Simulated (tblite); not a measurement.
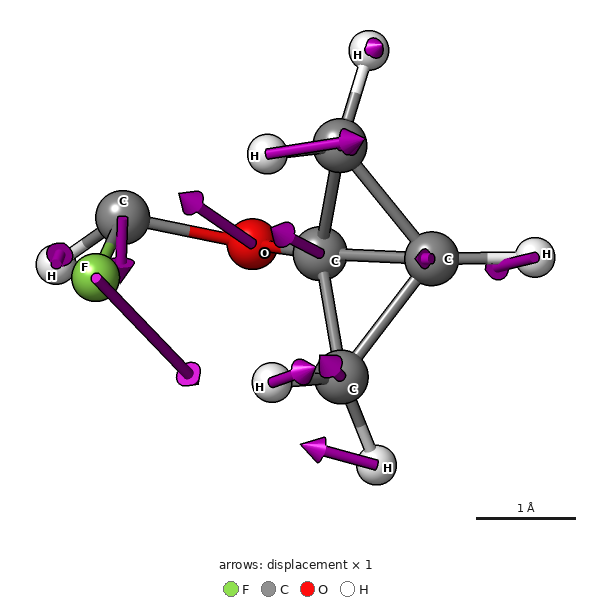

This is a relaxation of C$_{5}$H$_{6}$FO (multiplicity 2). The starting structure is drawn; purple arrows show the displacements, at their true length. The two geometries are superimposed by the best rigid fit.

Style: ball-and-stick. Shown at a tilt.

The calculation used GFN2-xTB geometry optimisation, gas phase (tblite). 

> Atoms of which element are displaced furthest, and by how much?

Fluorine: up to 2.45 Å, against 1.22 Å for oxygen.

> What did the optimiser do to the structure, and how much energy did it gain?

Over 154 geometry steps the energy falls by 29.6 kcal/mol. The largest move after the best rigid fit is that of the F atom, 2.45 Å. Largest moves by element: F 2.45 Å, O 1.22 Å, H 1.15 Å, C 0.87 Å. Near-neighbour distances that change, for instance: C–C 1.373 → 1.505 Å, C–O 1.272 → 1.360 Å, C–C 1.571 → 1.491 Å, C–C 1.554 → 1.498 Å. Among the angles between lasting bonds that change: O–C–C 157.0° → 135.5°, C–O–C 110.4° → 120.7°, F–C–O 107.2° → 115.9°.

Run time: the GFN2-xTB geometry optimisation behind this (13 atoms in its input) took 0.64 s of wall time on one thread of Arm Neoverse V2, with a peak memory of 0.18 GiB. The host was shared with other jobs.
